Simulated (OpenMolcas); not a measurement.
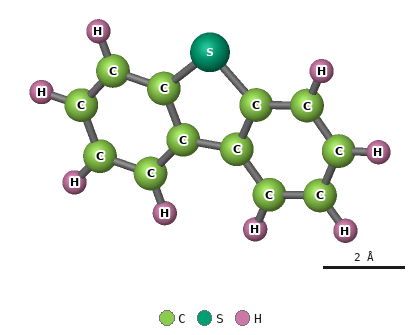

Fig. 1: The structure as given in the input (ball-and-stick view, seen at a tilt). Bond lengths as drawn: C–C 1.38 to 1.44 Å, C–H 1.08 Å and C–S 1.74 Å.

## Run report: C12H8S, single-point calculation (part 1 of 2)

- system: C12H8S, SMILES c1ccc2c(c1)sc1ccccc12
- method: RI-MP2/ANO-XS-VDZP, RHF (OpenMolcas 26.06)

The geometry comes from this level: PBE0-D4/def2-TZVP.

**Input**
```
* C12H8S RI-MP2
&gateway
coord=struct.xyz
basis=ANO-XS-VDZP
group=NoSym
ricd
&seward
&scf
prorbitals=0
&mbpt2
frozen=17
```

**File struct.xyz**
```
21

C     -3.196400    -0.765400    -1.133400
C     -2.153900    -1.411200    -1.800200
C     -0.841400    -1.185100    -1.436800
C     -0.554300    -0.304300    -0.395100
C     -1.615000     0.336900     0.264900
C     -2.937300     0.112100    -0.097700
S     -1.065100     1.393100     1.530100
C      0.594600     0.997900     1.201100
C      1.704300     1.500600     1.869100
C      2.958900     1.076000     1.474600
C      3.108200     0.163200     0.429200
C      2.002800    -0.334100    -0.231700
C      0.726600     0.078800     0.147600
H     -4.221800    -0.953000    -1.429900
H     -2.378400    -2.095700    -2.609700
H     -0.035900    -1.689700    -1.958400
H     -3.747000     0.613100     0.419600
H      1.589200     2.209700     2.680300
H      3.836100     1.457700     1.984000
H      4.100700    -0.157400     0.135400
H      2.125100    -1.043300    -1.042700
```

Machine: 1 thread of Arm Neoverse V1, 24 GiB of memory available, shared host.

Launched with:
```bash
export MOLCAS_MEM=1860
pymolcas job.input > job.log
```

**What the program printed**
```
--- Start Module: gateway ---

                                              &GATEWAY

                       available to each process: 1.9 GB of memory, 1 thread

++    Symmetry information:
      ---------------------

                    Character Table for C1

                             E
                    a        1  x, y, xy, Rz, z, xz, Ry, yz, Rx, I
--

++    Basis set information:
      ----------------------

      Basis set label: C.ANO-XS...3S2P1D.

      Electronic valence basis set:
      ------------------
      Associated Effective Charge   6.000000 au
      Associated Actual Charge      6.000000 au
      Nuclear Model: Finite nucleus - Gaussian distribution
        Gaussian exponent, Xi/bohr**(-2):  6.80775E+08

      Shell  nPrim  nBasis  Cartesian Spherical Contaminant
         s       8       3        X
         p       4       2        X
         d       1       1                 X

      Basis set label: S.ANO-XS...4S3P1D.

      Electronic valence basis set:
      ------------------
      Associated Effective Charge  16.000000 au
      Associated Actual Charge     16.000000 au
      Nuclear Model: Finite nucleus - Gaussian distribution
        Gaussian exponent, Xi/bohr**(-2):  4.04080E+08

      Shell  nPrim  nBasis  Cartesian Spherical Contaminant
         s      11       4        X
         p       7       3        X
         d       1       1                 X

      Basis set label: C.ANO-XS...3S2P1D.

      Electronic valence basis set:
      ------------------
      Associated Effective Charge   6.000000 au
      Associated Actual Charge      6.000000 au
      Nuclear Model: Finite nucleus - Gaussian distribution
        Gaussian exponent, Xi/bohr**(-2):  6.80775E+08

      Shell  nPrim  nBasis  Cartesian Spherical Contaminant
         s       8       3        X
         p       4       2        X
         d       1       1                 X

      Basis set label: H.ANO-XS...2S1P.

      Electronic valence basis set:
      ------------------
      Associated Effective Charge   1.000000 au
      Associated Actual Charge      1.000000 au
      Nuclear Model: Finite nucleus - Gaussian distribution
        Gaussian exponent, Xi/bohr**(-2):  2.12482E+09

      Shell  nPrim  nBasis  Cartesian Spherical Contaminant
         s       4       2        X
         p       1       1        X
--

++    Molecular structure info:
      -------------------------

                    ************************************************
                    **** Cartesian Coordinates / bohr, angstrom ****
                    ************************************************

     Center  Label                x              y              z                     x              y              z
        1      C1              -6.040321      -1.446396      -2.141816             -3.196400      -0.765400      -1.133400
        2      C2              -4.070281      -2.666782      -3.401885             -2.153900      -1.411200      -1.800200
        3      C3              -1.590016      -2.239514      -2.715158             -0.841400      -1.185100      -1.436800
        4      C4              -1.047475      -0.575044      -0.746631             -0.554300      -0.304300      -0.395100
        5      C5              -3.051908       0.636649       0.500588             -1.615000       0.336900       0.264900
        6      C6              -5.550693       0.211838      -0.184626             -2.937300       0.112100      -0.097700
        7      S7              -2.012747       2.632577       2.891470             -1.065100       1.393100       1.530100
        8      C8               1.123631       1.885758       2.269750              0.594600       0.997900       1.201100
        9      C9               3.220660       2.835723       3.532087              1.704300       1.500600       1.869100
       10      C10              5.591511       2.033345       2.786590              2.958900       1.076000       1.474600
       11      C11              5.873647       0.308403       0.811070              3.108200       0.163200       0.429200
       12      C12              3.784743      -0.631357      -0.437850              2.002800      -0.334100      -0.231700
       13      C13              1.373075       0.148910       0.278924              0.726600       0.078800       0.147600
       14      H14             -7.978046      -1.800909      -2.702119             -4.221800      -0.953000      -1.429900
       15      H15             -4.494525      -3.960299      -4.931618             -2.378400      -2.095700      -2.609700
       16      H16             -0.067841      -3.193070      -3.700840             -0.035900      -1.689700      -1.958400
       17      H17             -7.080804       1.158591       0.792929             -3.747000       0.613100       0.419600
       18      H18              3.003153       4.175728       5.065033              1.589200       2.209700       2.680300
       19      H19              7.249178       2.754654       3.749217              3.836100       1.457700       1.984000
       20      H20              7.749200      -0.297443       0.255869              4.100700      -0.157400       0.135400
       21      H21              4.015857      -1.971551      -1.970417              2.125100      -1.043300      -1.042700

                    *************************************************
                    **** InterNuclear Distances / bohr, angstrom ****
                    *************************************************

     Atom centers         bohr        angstrom
   18 H18       9 C9      2.047644        1.083566
   20 H20      11 C11     2.047681        1.083586
   15 H15       2 C2      2.047729        1.083612
   17 H17       6 C6
   14 H14       1 C1      2.048023        1.083767
   19 H19      10 C10     2.048121        1.083819
   16 H16       3 C3      2.048866        1.084213
   21 H21      12 C12     2.048975        1.084271
    3 C3        2 C2      2.608806        1.380521
   12 C12      11 C11     2.608921        1.380581
    6 C6        1 C1      2.611526        1.381960
   10 C10       9 C9      2.611610        1.382005
    9 C9        8 C8      2.625540        1.389376
    6 C6        5 C5      2.625625        1.389421
   13 C13      12 C12     2.634146        1.393930
    4 C4        3 C3      2.634372        1.394049
   11 C11      10 C10     2.637746        1.395835
    2 C2        1 C1      2.637834        1.395882
    5 C5        4 C4      2.653583        1.404216
   13 C13       8 C8      2.653724        1.404290
   13 C13       4 C4      2.726708        1.442912
    7 S7        5 C5      3.283276        1.737435
    8 C8        7 S7      3.283465        1.737535
   14 H14       6 C6      4.034968        2.135213
   19 H19       9 C9      4.035180        2.135325
   20 H20      12 C12     4.038522        2.137094
   15 H15       3 C3      4.038560        2.137114
   16 H16       2 C2      4.047948        2.142082
   21 H21      11 C11     4.047993        2.142106
   18 H18      10 C10     4.059643        2.148271
   17 H17       1 C1      4.059716        2.148309
   15 H15       1 C1      4.061058        2.149019
   20 H20      10 C10     4.061126        2.149055
   19 H19      11 C11     4.063118        2.150110
   14 H14       2 C2      4.063254        2.150181
   21 H21      13 C13     4.066963        2.152144
   16 H16       4 C4      4.067075        2.152203
   17 H17       5 C5      4.073069        2.155375
   18 H18       8 C8      4.073103        2.155393
   13 C13       5 C5      4.457297        2.358700
    8 C8        4 C4      4.457331        2.358718
   10 C10       8 C8      4.500095        2.381348
    5 C5        1 C1      4.500221        2.381414
    4 C4        2 C2      4.534655        2.399636
   13 C13      11 C11     4.534729        2.399675
   12 C12       8 C8      4.555050        2.410429
    5 C5        3 C3      4.555269        2.410544
   12 C12      10 C10     4.556540        2.411217
    3 C3        1 C1      4.556641        2.411270
    6 C6        2 C2      4.563861        2.415091
   11 C11       9 C9      4.563947        2.415137
   21 H21      16 H16     4.600333        2.434391
    6 C6        4 C4      4.605866        2.437319
   13 C13       9 C9      4.606040        2.437411
   21 H21      20 H20     4.657987        2.464900
   16 H16      15 H15     4.658217        2.465022
   15 H15      14 H14     4.665678        2.468970
   20 H20      19 H19     4.665704        2.468984
   17 H17      14 H14     4.666803        2.469566
   19 H19      18 H18     4.666857        2.469595
    8 C8        5 C5      4.703757        2.489121
   12 C12       4 C4      4.842402        2.562489
   13 C13       3 C3      4.842417        2.562497
    7 S7        4 C4      4.945337        2.616960
   13 C13       7 S7      4.945482        2.617036
   11 C11       8 C8      5.213295        2.758757
    5 C5        2 C2      5.213352        2.758787
    4 C4        1 C1      5.256834        2.781797
   13 C13      10 C10     5.256870        2.781816
    7 S7        6 C6      5.276306        2.792101
    9 C9        7 S7      5.276383        2.792141
   12 C12       9 C9      5.300871        2.805100
    6 C6        3 C3      5.300914        2.805123
   16 H16      13 C13     5.392920        2.853811
   21 H21       4 C4      5.393071        2.853891
   16 H16      12 C12     5.661438        2.995904
   21 H21       3 C3      5.661471        2.995921
--

            Nuclear Potential Energy            798.59625483 au

--- Stop Module: gateway /rc=_RC_ALL_IS_WELL_ ---

--- Start Module: seward ---

                                              &SEWARD

                       available to each process: 1.9 GB of memory, 1 thread

               SEWARD will generate:
                  Multipole Moment integrals up to order  2
                  Kinetic Energy integrals
                  Nuclear Attraction integrals (finite nuclei - Gaussian type)
                  One-Electron Hamiltonian integrals
                  Velocity integrals
                  Orbital angular momentum around ( -0.3616   0.4729   0.5194 )
                  Velocity quadrupole around ( -0.3616   0.4729   0.5194 )
                  RI decomposed two-electron repulsion integrals stored Cholesky style
                   - acCD auxiliary basis
                   - CD Threshold:   1.00E-04

                   Integrals are discarded if absolute value <: 1.00E-14
                   Integral cutoff threshold is set to       <: 1.00E-16

            Nuclear Potential Energy            798.59625483 au

      Basis set specifications :
      Symmetry species         a
      Basis functions          226

--- Stop Module: seward /rc=_RC_ALL_IS_WELL_ ---
--- Module seward spent 10 seconds ---

--- Start Module: scf ---

                                                &SCF

                       available to each process: 1.9 GB of memory, 1 thread

++    Input section:
      --------------

      Header of the integral files:

      Cartesian coordinates in angstrom:
      -----------------------------------------------------
      No.  Label        X            Y            Z
      -----------------------------------------------------
       1   C1        -3.19640000  -0.76540000  -1.13340000
       2   C2        -2.15390000  -1.41120000  -1.80020000
       3   C3        -0.84140000  -1.18510000  -1.43680000
       4   C4        -0.55430000  -0.30430000  -0.39510000
       5   C5        -1.61500000   0.33690000   0.26490000
       6   C6        -2.93730000   0.11210000  -0.09770000
       7   S7        -1.06510000   1.39310000   1.53010000
       8   C8         0.59460000   0.99790000   1.20110000
       9   C9         1.70430000   1.50060000   1.86910000
      10   C10        2.95890000   1.07600000   1.47460000
      11   C11        3.10820000   0.16320000   0.42920000
      12   C12        2.00280000  -0.33410000  -0.23170000
      13   C13        0.72660000   0.07880000   0.14760000
      14   H14       -4.22180000  -0.95300000  -1.42990000
      15   H15       -2.37840000  -2.09570000  -2.60970000
      16   H16       -0.03590000  -1.68970000  -1.95840000
      17   H17       -3.74700000   0.61310000   0.41960000
      18   H18        1.58920000   2.20970000   2.68030000
      19   H19        3.83610000   1.45770000   1.98400000
      20   H20        4.10070000  -0.15740000   0.13540000
      21   H21        2.12510000  -1.04330000  -1.04270000
      -----------------------------------------------------
      Nuclear repulsion energy =  798.59625483
--

++    Orbital specifications:
      -----------------------

      Symmetry species               1
                                     a
      Frozen orbitals                0
      Occupied orbitals             48
      Secondary orbitals           178
      Deleted orbitals               0
      Total number of orbitals     226
      Number of basis functions    226
--

      Molecular charge                           0.000

++    Optimization specifications:
      ----------------------------

      SCF Algorithm: LK-RI/DF
      LK screening threshold:                     4.50E-02
      Local-Exchange (LK) algorithm.
       - the density matrix is decomposed
      The actual AO density is used
      Number of density matrices in core                 5
      Maximum number of NDDO SCF iterations            400
      Maximum number of HF SCF iterations              400
      Threshold for SCF energy change             1.00E-09
      Threshold for density matrix                1.00E-04
      Threshold for Fock matrix                   1.50E-04
      Threshold for linear dependence             1.00E-09
      Threshold at which DIIS is turned on        1.50E-01
      Maximum depth in the DIIS procedure                5
      Maximum depth in the BFGS Hessian update          30
      Threshold at which QNR/C2DIIS is turned on  7.50E-02
      Threshold for Norm(delta) (QNR/C2DIIS)      1.00E-03
      All orbitals punched on: SCFORB
--

      Input vectors read from INPORB
      Orbital file label: *Guess orbitals

++ Convergence information
                                   SCF        iterations: Energy and convergence statistics
```

Cost: the OpenMolcas run behind this (21 atoms in its input) took 60 s of wall time on one thread of Arm Neoverse V1. The machine was shared with other jobs, which can slow a run.
